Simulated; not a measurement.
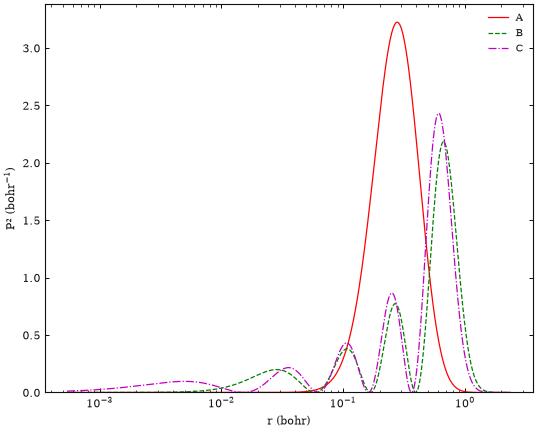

System: the neptunium ion Np²²⁺, configuration [Xe] 4f14 5d3 (high spin). Theory: scalar-relativistic Kohn-Sham, BLYP, spin-polarised, spherical densities, finite nucleus (computed with the in-house radial solver).

The plot shows the radial probability densities P² of 5p up, 5s up and 4f up.

Which curve belongs to which orbital?

Answer. A is 4f up; B is 5p up; C is 5s up. 4f up: outer maximum at 0.278 bohr, ⟨r⟩ = 0.342 bohr, 0 nodes, eigenvalue −888.2 eV; 5s up: outer maximum at 0.609 bohr, ⟨r⟩ = 0.628 bohr, 4 nodes, eigenvalue −791.3 eV; 5p up: outer maximum at 0.669 bohr, ⟨r⟩ = 0.690 bohr, 3 nodes, eigenvalue −673.9 eV.

The run behind this took 0.3 s on one thread (processor not recorded).
